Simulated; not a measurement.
The system is TiAlPd in the AlB2 type, space group P-6m2.

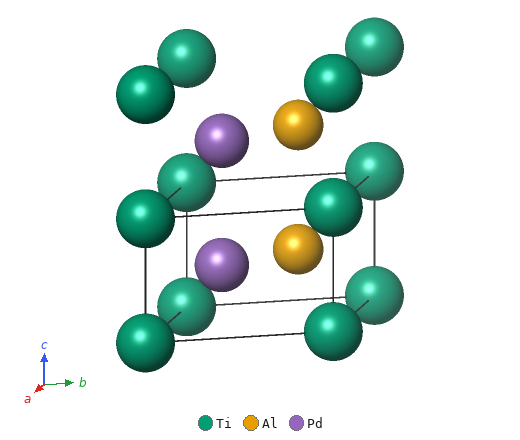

The structure (titanium teal, aluminium orange, palladium purple). 1×1×2 cells are drawn. Some periodic images of atoms are drawn too.

```cif
data_structure
_symmetry_space_group_name_H-M 'P 1'
_symmetry_Int_Tables_number 1
_cell_length_a 4.3420
_cell_length_b 4.3420
_cell_length_c 2.7797
_cell_angle_alpha 90.000
_cell_angle_beta 90.000
_cell_angle_gamma 120.000
_cell_volume 45.38
loop_
_atom_site_label
_atom_site_type_symbol
_atom_site_fract_x
_atom_site_fract_y
_atom_site_fract_z
_atom_site_occupancy
Ti1 Ti 0.00000 0.00000 0.00000 1
Al2 Al 0.33333 0.66667 0.50000 1
Pd3 Pd 0.66667 0.33333 0.50000 1
```

Method: DFT PBEsol, scalar-relativistic, plane waves, PAW; PAW set soft_1. Run with cutoff 420 eV, 4×4×6 k-mesh, Methfessel-Paxton occupations, smearing width 0.2 eV, 8×8×12 scattering mesh, electron occupations off, 2×2×2 q-mesh, PAW set soft 1. The resistivity is not converged: the component that moves most changes by 39 % between the two finest meshes at 300 K. The structure is a hand-built model.

The structure was built from a prototype and need not be the compound's stable phase.

Question: Predict the Eliashberg function α²F against phonon energy.

λ = 2∫α²F(ω)/ω dω weights soft modes most: the lower half of the spectrum holds 37 % of the area but 56 % of λ. The coupling constant from the curve is λ = 0.53; modes below 18.9 meV give half. The most distinct maxima of the Eliashberg function α²F (α²F) lie at 13.1, 18.6, 22.3, 34.6 and 41.7 meV, the highest at 22.3 meV.

The Eliashberg function α²F has structure finer than the step of the table below, so its rows give means over 2.5 meV, whole bins alone (the curve runs from 0.17 to 43.4 meV). Peaks (meV: height): α²F 13.11: 0.309, 18.55: 0.322, 22.30: 0.820, 34.55: 0.262, 41.70: 0.173; α²F tr 13.11: 0.328, 18.55: 0.257, 22.30: 0.825, 41.70: 0.225.

Eliashberg function α²F against phonon energy; means over each step:

| phonon energy (meV) | α²F | α²F tr |
| --- | --- | --- |
| 2.5 | 3.5e-4 | 1.1e-4 |
| 5.0 | 0.0436 | 0.0640 |
| 7.5 | 0.0504 | 0.0630 |
| 10.0 | 0.0536 | 0.0637 |
| 12.5 | 0.162 | 0.176 |
| 15.0 | 0.133 | 0.148 |
| 17.5 | 0.214 | 0.205 |
| 20.0 | 0.102 | 0.103 |
| 22.5 | 0.383 | 0.401 |
| 25.0 | 0.241 | 0.257 |
| 27.5 | 0.197 | 0.214 |
| 30.0 | 0.115 | 0.125 |
| 32.5 | 0.113 | 0.144 |
| 35.0 | 0.111 | 0.0749 |
| 37.5 | 6.3e-5 | 3.6e-5 |
| 40.0 | 0.0499 | 0.0575 |

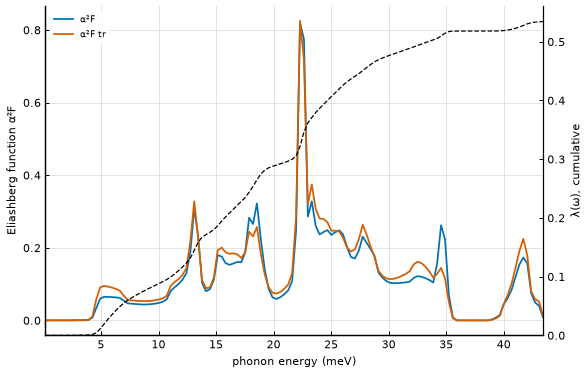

Eliashberg function α²F against phonon energy. The dashed line is the running λ.

Measured cost: 67 s on 4 threads of Arm Neoverse V1, shared host (DFPT phonons and electron-phonon coupling, PBEsol, TiAlPd, 3 atoms, k-mesh 4×4×6, cutoff 420 eV, q-mesh 2×2×2, dense mesh 8×8×12).

[Logs are printed without paths, hosts, clocks, repeated set-up lines and the standing remarks that a program may print on its own settings, such as how far it seeks lower states.]

[Hosts, paths, dates, database ids (printed as entryN), source tags and the programs' standing remarks are cut or masked in the printed files.]
